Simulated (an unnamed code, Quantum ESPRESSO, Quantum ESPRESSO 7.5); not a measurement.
# Si chain with one bond drawn out by 1.5 Å: ballistic transmission

Wanted: the transmission near the Fermi level and the conductance of this junction: Si chain with one bond drawn out by 1.5 Å.

Program: Quantum ESPRESSO 7.5. Level of theory: plane-wave DFT, PBE, GBRV ultrasoft pseudopotentials (cross-check by the unnamed code with PAW datasets). Results are calculated unless marked as measured.

### 1. Starting point

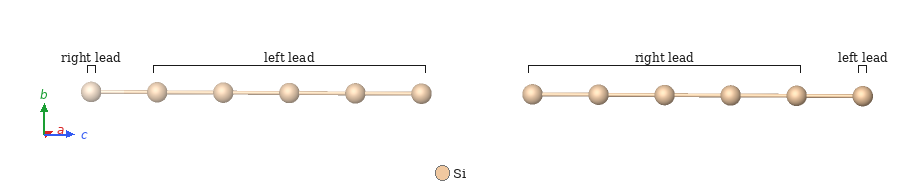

The cell as given, from the side, with the c axis across the page (silicon light orange). Some periodic images of atoms are drawn too.

The cell holds 10 atoms: 10 Si. Its edges and angles: a = 7.500 Å, b = 7.500 Å, c = 23.500 Å, α = 90.0°, β = 90.0°, γ = 90.0°. Regions: left lead, 5 atoms (5 Si); right lead, 5 atoms (5 Si). Vacuum lies along a and b. The structure is stacked along c, and the current runs across the ab planes.

### 2. Self-consistent run

One periodic cell holds a stretch of lead, the junction and more lead; the atoms stay as built.

File scf.in:

```
&control
  prefix = 'scf'
  outdir = './out'
  pseudo_dir = './pseudo'
  calculation = 'scf'
  tprnfor = .true.
/
&system
  ibrav = 0
  nat = 10
  ntyp = 1
  ecutwfc = 34
  ecutrho = 170
  occupations = 'smearing'
  smearing = 'mv'
  degauss = 0.01
/
&electrons
  conv_thr = 1e-07
  mixing_beta = 0.25
  electron_maxstep = 120
  mixing_mode = 'local-TF'
/
ATOMIC_SPECIES
  Si  28.0850  si_pbe_v1.uspp.F.UPF
CELL_PARAMETERS angstrom
  7.50000000000000 0.00000000000000 0.00000000000000
  0.00000000000000 7.50000000000000 0.00000000000000
  0.00000000000000 0.00000000000000 23.50000000000000
ATOMIC_POSITIONS crystal
  Si  0.500000000000 0.500000000000 0.000000000000
  Si  0.500000000000 0.500000000000 0.093617021277
  Si  0.500000000000 0.500000000000 0.187234042553
  Si  0.500000000000 0.500000000000 0.280851063830
  Si  0.500000000000 0.500000000000 0.374468085106
  Si  0.500000000000 0.500000000000 0.531914893617
  Si  0.500000000000 0.500000000000 0.625531914894
  Si  0.500000000000 0.500000000000 0.719148936170
  Si  0.500000000000 0.500000000000 0.812765957447
  Si  0.500000000000 0.500000000000 0.906382978723
K_POINTS automatic
  1 1 3 0 0 0
```

On the command line:

```
$ OMP_NUM_THREADS=1 mpirun -n 2 pw.x -nk 1 -in scf.in > scf.out
```

The program printed:

```text
Program PWSCF v.7.5 starts
[citation notice left out]

     Parallel version (MPI & OpenMP), running on       2 processor cores
     Number of MPI processes:                 2
     Threads/MPI process:                     1

     MPI processes distributed on     1 nodes
[...]
Current dimensions of program PWSCF are:
     Max number of different atomic species (ntypx) = 10
     Max number of k-points (npk) =  40000
     Max angular momentum in pseudopotentials (lmaxx) =  4
     Message from routine setup:
     using ibrav=0 with symmetry is DISCOURAGED, use correct ibrav instead

     R & G space division:  proc/nbgrp/npool/nimage =       2
     Subspace diagonalization in iterative solution of the eigenvalue problem:
     a serial algorithm will be used

     Parallelization info
     --------------------
     sticks:   dense  smooth     PW     G-vecs:    dense   smooth      PW
     Min        1354    1088    276               167060   119480   15310
     Max        1355    1089    277               167073   119485   15317
     Sum        2709    2177    553               334133   238965   30627

     Using Slab Decomposition

     bravais-lattice index     =            0
     lattice parameter (alat)  =      14.1729  a.u.
     unit-cell volume          =    8920.4547 (a.u.)^3
     number of atoms/cell      =           10
     number of atomic types    =            1
     number of electrons       =        40.00
     number of Kohn-Sham states=           24
     kinetic-energy cutoff     =      34.0000  Ry
     charge density cutoff     =     170.0000  Ry
     scf convergence threshold =      1.0E-07
     mixing beta               =       0.2500
     number of iterations used =            8  local-TF  mixing
     Exchange-correlation= SLA  PW   PBE  PBE
                           (   1   4   3   4   0   0   0)

     celldm(1)=  14.172946  celldm(2)=   0.000000  celldm(3)=   0.000000
     celldm(4)=   0.000000  celldm(5)=   0.000000  celldm(6)=   0.000000

     crystal axes: (cart. coord. in units of alat)
               a(1) = (   1.000000   0.000000   0.000000 )
               a(2) = (   0.000000   1.000000   0.000000 )
               a(3) = (   0.000000   0.000000   3.133333 )

     reciprocal axes: (cart. coord. in units 2 pi/alat)
               b(1) = (  1.000000  0.000000  0.000000 )
               b(2) = (  0.000000  1.000000  0.000000 )
               b(3) = (  0.000000  0.000000  0.319149 )

     PseudoPot. # 1 for Si read from file:
     ./pseudo/si_pbe_v1.uspp.F.UPF
     Pseudo is Ultrasoft + core correction, Zval =  4.0
     Generated by new atomic code, or converted to UPF format
     Using radial grid of  899 points,  6 beta functions with:
                l(1) =   0
                l(2) =   0
                l(3) =   1
                l(4) =   1
                l(5) =   2
                l(6) =   2
     Q(r) pseudized with  8 coefficients,  rinner =    0.900   0.900   0.900
                                                       0.900   0.900

     atomic species   valence    mass     pseudopotential
     Si                4.00    28.08500     Si( 1.00)

      8 Sym. Ops. (no inversion) found

   Cartesian axes

     site n.     atom                  positions (alat units)
         1        Si     tau(   1) = (   0.5000000   0.5000000   0.0000000  )
         2        Si     tau(   2) = (   0.5000000   0.5000000   0.2933333  )
         3        Si     tau(   3) = (   0.5000000   0.5000000   0.5866667  )
         4        Si     tau(   4) = (   0.5000000   0.5000000   0.8800000  )
         5        Si     tau(   5) = (   0.5000000   0.5000000   1.1733333  )
         6        Si     tau(   6) = (   0.5000000   0.5000000   1.6666667  )
         7        Si     tau(   7) = (   0.5000000   0.5000000   1.9600000  )
         8        Si     tau(   8) = (   0.5000000   0.5000000   2.2533333  )
         9        Si     tau(   9) = (   0.5000000   0.5000000   2.5466667  )
        10        Si     tau(  10) = (   0.5000000   0.5000000   2.8400000  )

     number of k points=     2  Marzari-Vanderbilt smearing, width (Ry)=  0.0100
                       cart. coord. in units 2pi/alat
        k(    1) = (   0.0000000   0.0000000   0.0000000), wk =   0.6666667
        k(    2) = (   0.0000000   0.0000000   0.1063830), wk =   1.3333333

     Dense  grid:   334133 G-vectors     FFT dimensions: (  60,  60, 192)

     Smooth grid:   238965 G-vectors     FFT dimensions: (  54,  54, 180)

     Estimated max dynamical RAM per process >     698.12 MB

     Estimated total dynamical RAM >       1.36 GB

     Initial potential from superposition of free atoms

     starting charge      39.9933, renormalised to      40.0000

     negative rho (up, down):  2.028E-05 0.000E+00
     Starting wfcs are   40 randomized atomic wfcs

     total cpu time spent up to now is        1.7 secs

     per-process dynamical memory:   144.2 Mb

     Self-consistent Calculation

     iteration #  1     ecut=    34.00 Ry     beta= 0.25
     Davidson diagonalization with overlap
     ethr =  1.00E-02,  avg # of iterations =  2.0

     negative rho (up, down):  1.120E-06 0.000E+00

     total cpu time spent up to now is        5.3 secs

     total energy              =     -94.50187900 Ry
     estimated scf accuracy    <       0.49259908 Ry

     iteration #  2     ecut=    34.00 Ry     beta= 0.25
[...]
total energy              =     -94.37096430 Ry
     estimated scf accuracy    <       0.35812765 Ry

     iteration #  3     ecut=    34.00 Ry     beta= 0.25
[...]
total energy              =     -94.42712754 Ry
     estimated scf accuracy    <       0.12726902 Ry

     iteration #  4     ecut=    34.00 Ry     beta= 0.25
[...]
total energy              =     -94.44077357 Ry
     estimated scf accuracy    <       0.14156499 Ry

     iteration #  5     ecut=    34.00 Ry     beta= 0.25
[...]
total energy              =     -94.41636157 Ry
     estimated scf accuracy    <       0.10827449 Ry

     iteration #  6     ecut=    34.00 Ry     beta= 0.25
[...]
total energy              =     -94.41962583 Ry
     estimated scf accuracy    <       0.02325419 Ry

     iteration #  7     ecut=    34.00 Ry     beta= 0.25
[...]
negative rho (up, down):  1.123E-06 0.000E+00

[...]
total energy              =     -94.41763704 Ry
     estimated scf accuracy    <       0.00767171 Ry

     iteration #  8     ecut=    34.00 Ry     beta= 0.25
[...]
negative rho (up, down):  8.923E-06 0.000E+00

[...]
total energy              =     -94.41965224 Ry
     estimated scf accuracy    <       0.00618871 Ry

     iteration #  9     ecut=    34.00 Ry     beta= 0.25
[...]
negative rho (up, down):  5.108E-06 0.000E+00

[...]
total energy              =     -94.41879576 Ry
     estimated scf accuracy    <       0.00573855 Ry

     iteration # 10     ecut=    34.00 Ry     beta= 0.25
[...]
negative rho (up, down):  2.395E-06 0.000E+00

[...]
total energy              =     -94.41934219 Ry
     estimated scf accuracy    <       0.00033345 Ry

     iteration # 11     ecut=    34.00 Ry     beta= 0.25
[...]
negative rho (up, down):  7.208E-06 0.000E+00

[...]
total energy              =     -94.41936037 Ry
     estimated scf accuracy    <       0.00022167 Ry

     iteration # 12     ecut=    34.00 Ry     beta= 0.25
[...]
negative rho (up, down):  1.009E-04 0.000E+00

[...]
total energy              =     -94.41935140 Ry
     estimated scf accuracy    <       0.00013173 Ry

     iteration # 13     ecut=    34.00 Ry     beta= 0.25
[...]
negative rho (up, down):  1.018E-04 0.000E+00

[...]
total energy              =     -94.41937364 Ry
     estimated scf accuracy    <       0.00008272 Ry

     iteration # 14     ecut=    34.00 Ry     beta= 0.25
[...]
negative rho (up, down):  7.760E-05 0.000E+00

[...]
total energy              =     -94.41938204 Ry
     estimated scf accuracy    <       0.00000362 Ry

     iteration # 15     ecut=    34.00 Ry     beta= 0.25
[...]
negative rho (up, down):  6.189E-05 0.000E+00

[...]
total energy              =     -94.41938409 Ry
     estimated scf accuracy    <       0.00000377 Ry

     iteration # 16     ecut=    34.00 Ry     beta= 0.25
[...]
negative rho (up, down):  6.247E-05 0.000E+00

[...]
total energy              =     -94.41938562 Ry
     estimated scf accuracy    <       0.00000509 Ry

     iteration # 17     ecut=    34.00 Ry     beta= 0.25
[...]
negative rho (up, down):  7.121E-05 0.000E+00

[...]
total energy              =     -94.41938544 Ry
     estimated scf accuracy    <       0.00000295 Ry

     iteration # 18     ecut=    34.00 Ry     beta= 0.25
[...]
negative rho (up, down):  6.207E-05 0.000E+00

[...]
total energy              =     -94.41938534 Ry
     estimated scf accuracy    <       0.00000185 Ry

     iteration # 19     ecut=    34.00 Ry     beta= 0.25
[...]
negative rho (up, down):  5.619E-05 0.000E+00

[...]
total energy              =     -94.41938534 Ry
     estimated scf accuracy    <       0.00000047 Ry

     iteration # 20     ecut=    34.00 Ry     beta= 0.25
[...]
negative rho (up, down):  5.499E-05 0.000E+00

[...]
End of self-consistent calculation

          k = 0.0000 0.0000 0.0000 ( 29915 PWs)   bands (ev):

   -12.6468 -12.4342 -12.0724 -11.5448 -11.0830 -10.3076  -9.5578  -8.5051
    -7.5934  -5.8923  -5.3781  -4.5940  -4.5940  -4.4018  -4.4018  -4.0887
    -4.0887  -3.5932  -3.5932  -3.2219  -3.2192  -3.2192  -2.4215  -2.4214

          k = 0.0000 0.0000 0.1064 ( 29838 PWs)   bands (ev):

   -12.6458 -12.4381 -12.0623 -11.5698 -11.0434 -10.3602  -9.4891  -8.5927
    -7.4967  -6.0852  -5.1660  -4.5913  -4.5913  -4.4123  -4.4123  -4.0627
    -4.0627  -3.6521  -3.6521  -3.4299  -3.1358  -3.1358  -2.5220  -2.5220

     the Fermi energy is    -3.2614 ev

!    total energy              =     -94.41938544 Ry
     estimated scf accuracy    <       0.00000006 Ry
     smearing contrib. (-TS)   =      -0.00131792 Ry
     internal energy E=F+TS    =     -94.41806752 Ry

     The total energy is F=E-TS. E is the sum of the following terms:
     one-electron contribution =     -84.46097271 Ry
     hartree contribution      =      46.98608711 Ry
     xc contribution           =     -41.08218721 Ry
     ewald contribution        =     -15.86099471 Ry

     convergence has been achieved in  20 iterations

     negative rho (up, down):  5.499E-05 0.000E+00

     Forces acting on atoms (cartesian axes, Ry/au):

     atom    1 type  1   force =     0.00000000    0.00000000    0.02569716
     atom    2 type  1   force =     0.00000000    0.00000000    0.00485286
     atom    3 type  1   force =     0.00000000    0.00000000    0.01048519
     atom    4 type  1   force =     0.00000000    0.00000000    0.00558310
     atom    5 type  1   force =     0.00000000    0.00000000   -0.00500875
     atom    6 type  1   force =     0.00000000    0.00000000    0.00500793
     atom    7 type  1   force =     0.00000000    0.00000000   -0.00558562
     atom    8 type  1   force =     0.00000000    0.00000000   -0.01048449
     atom    9 type  1   force =     0.00000000    0.00000000   -0.00484876
     atom   10 type  1   force =     0.00000000    0.00000000   -0.02569861

     Total force =     0.041234     Total SCF correction =     0.000228

[...]
=------------------------------------------------------------------------------=
   JOB DONE.
=------------------------------------------------------------------------------=
```

Elapsed: 68 s, on 2 MPI ranks of Arm Neoverse V2, shared host; peak memory 1.4 GiB; 2.3 min of CPU time.

This step gave:

* free energy: -1284.6412 eV
* Fermi energy: -3.261 eV

The program's own clock; routines nest. Time by routine:

| routine | wall time (s) | calls |
| --- | --- | --- |
| PWSCF | 67.75 | 1 |
| electrons | 64.79 | 1 |
| c_bands | 24.04 | 20 |
| cegterg | 22.35 | 40 |
| h_psi | 18.39 | 133 |
| fftw | 15.42 | 5720 |
| sum_band | 14.86 | 20 |
| vloc_psi | 13.83 | 133 |
| mix_rho | 13.52 | 20 |
| newd | 10.59 | 21 |
| ffts | 8.39 | 2150 |
| calbec | 3.31 | 181 |
| s_psi | 2.27 | 133 |
| add_vuspsi | 2.27 | 133 |

The run needed 20 iterations to bring the estimated error under 1e-07 Ry; the largest force on any atom, held or free, is 0.66 eV/Å.

(Part 1 of 4 ends here.)

[Logs are printed without paths, hosts, clocks, repeated set-up lines and the standing remarks that a program may print on its own settings, such as how far it seeks lower states.]

[Hosts, paths, dates, database ids (printed as entryN), source tags and the programs' standing remarks are cut or masked in the printed files.]

[Maps of the electrostatic potential energy from the unnamed code leave out the sawtooth potential of an applied field or a dipole correction, so their vacuum need not be flat; planar profiles and work functions include it.]
